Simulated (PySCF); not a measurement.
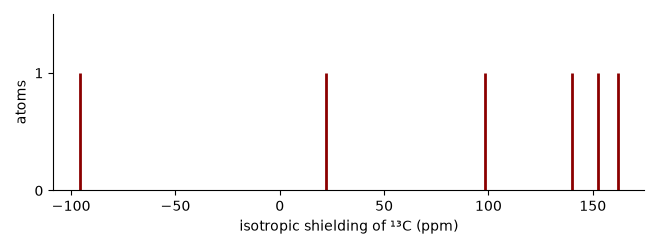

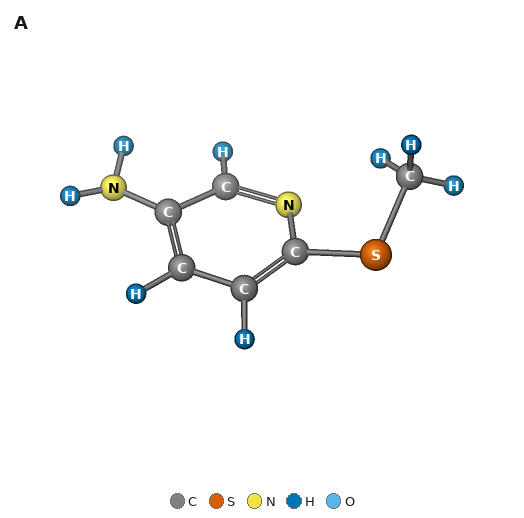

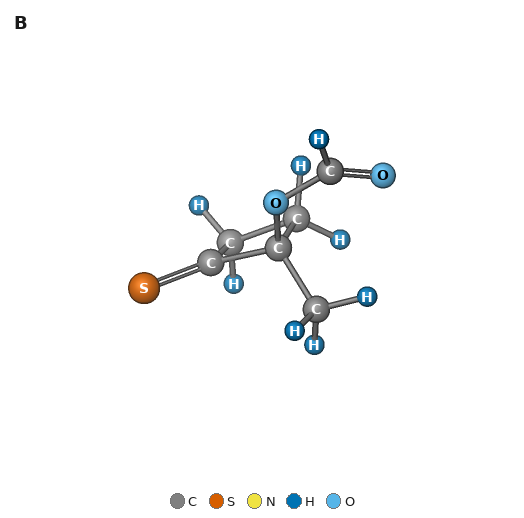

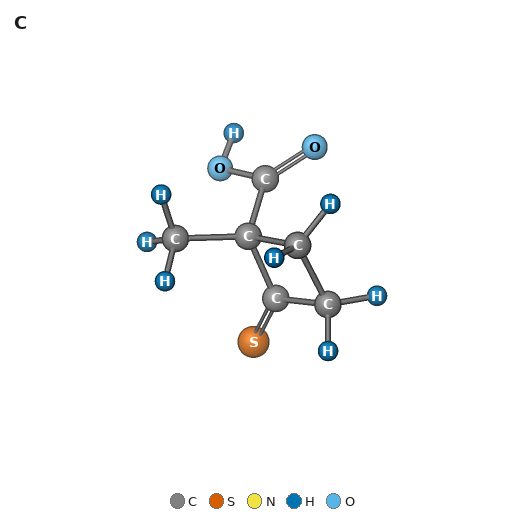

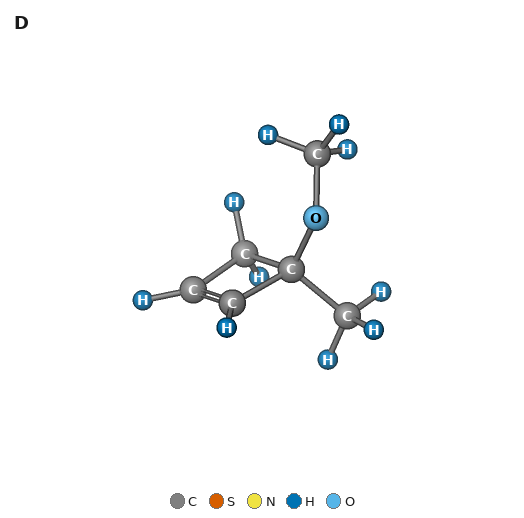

The sticks are computed shieldings of one of the molecules, for one fixed geometry (GFN2-xTB) with near-equal lines merged to their mean. Low shielding means a high chemical shift. Method: GIAO PBE0/pcSseg-1 NMR shielding, non-relativistic, gas phase (PySCF 2.14.0).

Which molecule gives this pattern?

Answer. B, `C[C@@]1(OC=O)CCC1=S`. Its 6 C atoms give lines at −95.7, 21.9, 98.4, 139.9, 152.4, 161.8 ppm.

Run times: 4 timed runs behind this (PBE0/pcSseg-1 NMR shielding; inputs of 17 atoms) needed 16 to 67 s of wall time each, on one thread of various Arm Neoverse and Intel Xeon processors. The hosts were shared with other jobs, which can slow a run.
